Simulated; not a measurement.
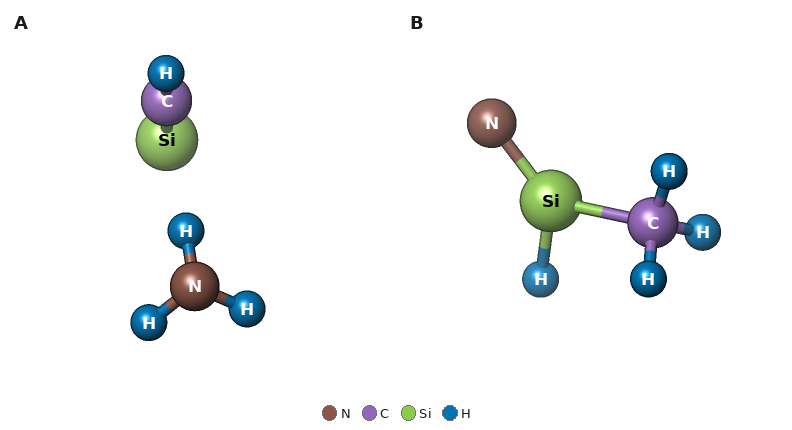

2 stationary structures of one formula. The species has charge −1 and is a spin singlet. Geometries: PBE0-D4/def2-TZVPD. Electronic energies: B3LYP-D4/def2-TZVPPD, without zero-point energy. No frequency run is at hand to confirm each as a minimum. Each is one conformer, not always the lowest.

Rank them by energy, lowest first.

Answer. B is lowest (Cs); A lies 0.318 eV above it.

Give E(B) − E(A) in eV at these levels too: r2SCAN-D4/def2-TZVPPD; PBE-D4/def2-TZVPPD; B3LYP-D4/def2-TZVPPD; PBE0-D4/def2-TZVPPD; ωB97M-V/def2-TZVPPD; PBE0-D4/def2-TZVPD; RHF-CCSD(T) (frozen core)/def2-TZVPPD.

```tsv
level	E(B) − E(A) (eV)
r2SCAN-D4/def2-TZVPPD	−0.380
PBE-D4/def2-TZVPPD	−0.357
B3LYP-D4/def2-TZVPPD	−0.318
PBE0-D4/def2-TZVPPD	−0.289
ωB97M-V/def2-TZVPPD	−0.228
PBE0-D4/def2-TZVPD	−0.325
RHF-CCSD(T) (frozen core)/def2-TZVPPD	−0.199
```

Cost: 14 timed runs behind this (inputs of 7 atoms) took 2.2 to 49 s of wall time each (median 5 s), on 2 threads of Arm Neoverse V1. The hosts were shared with other jobs. The program was a development build.
